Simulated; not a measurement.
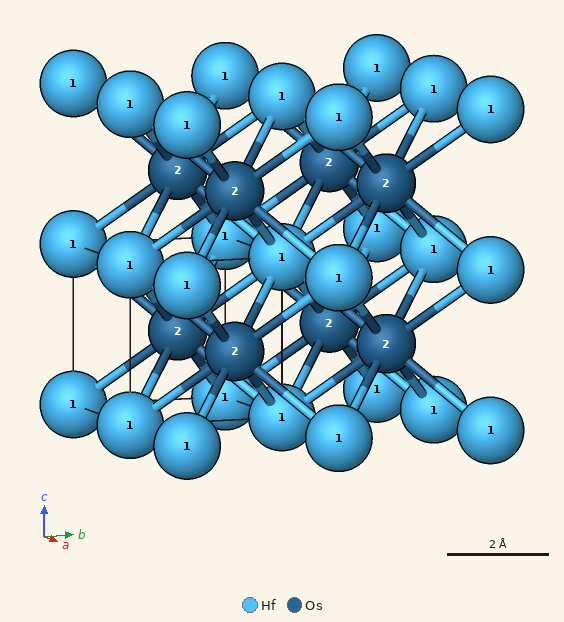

Figure 1. The input geometry (ball-and-stick view of the cell of the calculation, repeated 2 × 2 × 2, seen slightly off an axis; atoms are numbered from 1 in the order of the input). Near neighbours in the crystal (not all of them lie inside the picture): Hf has 8 Os at 2.79 Å; Os has 8 Hf at 2.79 Å.

**Single-point calculation of HfOs**

The run: single-point calculation of HfOs (Pm-3m, 2 atoms in the cell). Method and program: DFT PBEsol, scalar-relativistic, plane waves, PAW, no spin polarisation.

It belongs to a series of runs on one base structure; here: volume 16.720 Å³/atom. Figures and captions count atoms from 1; the log counts them from 0 in places.

### The input
```yaml
crystal:
  lattice:
    - [3.2217272656, 0.0, 0.0]
    - [0.0, 3.2217272656, 0.0]
    - [0.0, 0.0, 3.2217272656]
  atoms:
    - { symbol: Hf, position: [0.0, 0.0, 0.0] }
    - { symbol: Os, position: [0.5, 0.5, 0.5] }
basis:
  ecutwfc: 420
  ecutrho_ratio: 4
kpoints:
  mp_grid: { grid: [10, 10, 10] }
hamiltonian:
  xc: pbesol
scf:
  occupations: { method: gaussian, width: 0.05 }
output:
  forces: true
  stress: true
  eigenvalues: true
```

Command:
```bash
dft run input.yaml --threads 8 --pin off --max-ram 15360MiB --backend cpu --events-out ev --progress --plain --runs-dir out
```

### What the program printed
```
Engine: dft, aarch64-unknown-linux-gnu
Pseudopotentials: kind: paw
Pseudopotential: Hf, paw, valence charge 26, recommended cutoff 420 eV (normal), Hf.paw
Pseudopotential: Os, paw, valence charge 16, recommended cutoff 420 eV (normal), Os.paw
Functional definition: PBEsol
  exchange = pbesol_x
  correlation = pbesol_c
Crystal: 2 atoms, lattice volume = 33.440 Å³
Basis set: ecut = 420 eV, 619 PW (Γ), exchange–correlation on 48×48×48 points (8 copies of the dense FFT grid, shifted against one another)
Bands: 26, of which v1, the nominal top of the filled ones, is band 21 counted from 1 (20 counted from 0)
Symmetry: 48 space group operations
Space group: Pm-3m (ITA 221), of the structure as read, at distance tolerance 3.2e-5 Å
k-points: 56 of 1000
Non-local potential: Hf, projectors of the file, l = 0: 3, l = 1: 2, l = 2: 2, l = 3: 3
Non-local potential: Os, projectors of the file, l = 0: 3, l = 1: 2, l = 2: 2, l = 3: 1
PAW form: soft (Blöchl's): semilocal exchange-correlation on the pseudo side does not see the compensation charge
PAW frozen core: Hf, regenerated for the run's functional, and the local potential with it (the file was generated under x = pbe(κ = 0.804, μ = 0.2195149727645171), c = pbe(β = 0.06672455060314922))
PAW frozen core: Os, regenerated for the run's functional, and the local potential with it (the file was generated under x = pbe(κ = 0.804, μ = 0.2195149727645171), c = pbe(β = 0.06672455060314922))
PAW one-centre angular grid: Hf, 590 points (default); XC on 64 Gauss nodes
PAW one-centre angular grid: Os, 590 points (default); XC on 64 Gauss nodes
Initial density: superposition of atomic densities (neutral atoms: chi_scale 0, normalization atom), corrected by the library's trained network
Initial wavefunctions: pseudopotential atomic-orbital guess
Functional: x = pbesol(κ = 0.804, μ = 0.12345679012345678), c = pbesol(β = 0.046)
SCF iter   1: F=—  HF=-26850.388639 eV  |F-HF|=—  |Δ(HF+E_count)|=         —  Δρ=9.39e-3  dr2=6.02e-2  ethr=1.77e-3  ⟨swp⟩=5.1  Hψ=5272  notcnv=0
preconditioner: auto → Kerker (q_TF=auto, 2.834 Å⁻¹)  [metal: Δε(μ)=0.045 eV  Ē_g=15.182 eV  σ=0.050 eV  W_gap=0.41  n_scr=18 (ndim 8)  ℏωp=36.3 eV  f_vac=0.000  D(μ)=0.53/eV (n_scr^D=0)]
SCF iter   2: F=—  HF=-26850.382617 eV  |F-HF|=—  |Δ(HF+E_count)|=   6.02e-3  Δρ=5.55e-3  dr2=2.20e-2  ethr=1.43e-4  ⟨swp⟩=1.2  Hψ=1916  notcnv=0
SCF iter   3: F=—  HF=-26850.378983 eV  |F-HF|=—  |Δ(HF+E_count)|=   3.63e-3  Δρ=8.31e-4  dr2=3.14e-4  ethr=5.24e-5  ⟨swp⟩=2.0  Hψ=1631  notcnv=0  defer=4
SCF iter   4: F=—  HF=-26850.379027 eV  |F-HF|=—  |Δ(HF+E_count)|=   4.38e-5  Δρ=5.28e-4  dr2=5.09e-5  ethr=7.47e-7  ⟨swp⟩=2.0  Hψ=2521  notcnv=0  defer=4
SCF iter   5: F=—  HF=-26850.378893 eV  |F-HF|=—  |Δ(HF+E_count)|=   1.33e-4  Δρ=1.39e-4  dr2=2.86e-6  ethr=1.21e-7  ⟨swp⟩=3.0  Hψ=2698  notcnv=0  defer=4
SCF iter   6: F=—  HF=-26850.378876 eV  |F-HF|=—  |Δ(HF+E_count)|=   1.69e-5  Δρ=1.60e-5  dr2=6.10e-8  ethr=2.38e-10  ⟨swp⟩=6.4  Hψ=7476  notcnv=0
SCF iter   7: F=-26850.378876 eV  HF=-26850.378876 eV  |F-HF|=7.68e-9  |Δ(HF+E_count)|=   2.59e-7  Δρ=4.16e-6  dr2=2.77e-9  ethr=1.45e-10  ⟨swp⟩=4.8  Hψ=4984  notcnv=0
SCF 1 converged in 7 iterations: F = -26850.378876 eV  dr2 = 2.77e-9
  greatest PAW one-centre occupation: 1.000 electrons in one spin orbital (limit 2), on the Os atom at site 1 (counted from 0), in its partial waves of l = 0
SCF converged after 7 iterations
Free energy (F): -26850.378876 eV
Harris-Foulkes:  -26850.378876 eV  (|F-HF|=7.68e-9)
Internal energy: -26850.378115 eV  (E = F + TS)
E sigma→0 (E₀):  -26850.378496 eV
Entropy (-TS):   -0.000761 eV (-0.380 meV/atom)
Fermi energy:    24.121305 eV
--- Per-component energies (eV) ---
  E_band       = 58.197363
  E_kinetic    = 990.132853
  E_local      = -5556.014431  (includes V_loc(G=0)·N_el)
  E_nonlocal   = -1236.170526
  E_hartree    = 2603.966876
  E_xc         = -564.469023
  E_vxc        = -551.663757  (∫ρ·V_xc dr)
  E_paw        = -15688.717724  (= ΣΔE_a)
  E_vpaw       = 1203.981456  (= ΣTr[D̂ρ^β])
  E_aug_tail   = -0.000066  (compensation charges beyond the density's cutoff)
  E_ewald      = -7400.605099
  E_core_change = 1.499025  (= ΣΔE_core)
  E_smearing   = -0.000761  (= −TS)
  E_closure    = 0.000000  (closes the sum)
  Σ components = -26850.378876   (vs F -26850.378876, Δ=0.00e0)
--- Forces (eV/Å), atoms counted from 1 ---
  atom   1  Hf    -0.00000000     0.00000000     0.00000000
  atom   2  Os    -0.00000000    -0.00000000     0.00000000
  max |Σ_I F_I| component: 2.73e-29 eV/Å
--- Stress (GPa, compression-positive) ---
        0.003271       0.000000       0.000000
        0.000000       0.003271       0.000000
        0.000000       0.000000       0.003271
  P = ⅓ Tr σ = 0.0033 GPa (0.033 kbar)
--- Band table (eV; the first three rows and the last of 56) ---
  k-point 0: bands = ["-61.9080", "-37.5995", "-21.3113", "-21.3113", "-21.3113", "-6.1650", "-6.1650", "-6.1650", "12.4740", "12.4740", "12.4740", "12.4869", "12.4869", "12.4869", "12.4985", "14.9448", "18.6010", "18.6010", "22.4469", "22.4469", "22.4469", "26.5944", "26.5944", "30.2438", "30.2438", "30.2438"]
  k-point 1: bands = ["-61.9077", "-37.5980", "-21.3195", "-21.3102", "-21.3102", "-6.2086", "-6.1642", "-6.1642", "12.4708", "12.4752", "12.4752", "12.4822", "12.4875", "12.4875", "12.4964", "15.1799", "18.7124", "18.7768", "22.4162", "22.4162", "22.5214", "26.2794", "26.6902", "29.1265", "29.1265", "30.0557"]
  k-point 2: bands = ["-61.9070", "-37.5941", "-21.3410", "-21.3073", "-21.3073", "-6.3212", "-6.1622", "-6.1622", "12.4624", "12.4703", "12.4759", "12.4759", "12.4911", "12.4912", "12.4912", "15.8544", "19.0374", "19.2340", "22.3493", "22.3493", "22.7300", "25.4689", "26.8230", "27.6574", "27.6574", "29.5637"]
  k-point 55: bands = ["-61.8995", "-37.5481", "-21.3853", "-21.3853", "-21.3853", "-6.5093", "-6.5093", "-6.5093", "12.4638", "12.4693", "12.4693", "12.4693", "12.5038", "12.5038", "12.5038", "20.8325", "20.8325", "20.8325", "21.9652", "21.9652", "21.9652", "24.6984", "24.6984", "28.4222", "30.5086", "30.5086"]
```

### Summary

```json
{"quantity": "outcome", "value": "converged"}
{"quantity": "space group (tolerance 0.01 Å)", "value": "Pm-3m (221)"}
{"quantity": "electrons treated", "value": "42"}
{"quantity": "free energy", "value": "−26850.3789 eV"}
{"quantity": "Fermi energy", "value": "24.121 eV"}
{"quantity": "gap on the k-point mesh", "value": "none (metallic)"}
{"quantity": "pressure", "value": "0.00 GPa"}
{"quantity": "largest force (length of the vector)", "value": "under 0.001 eV/Å"}
{"quantity": "hardware", "value": "8 threads of Arm Neoverse V2, 24 GiB of memory available, shared host"}
{"quantity": "wall time", "value": "0.64 s (CPU time 3.1 s)"}
{"quantity": "peak memory", "value": "0.38 GiB"}
```

### Notes

Spin–orbit coupling is left out, which matters for Hf and Os.
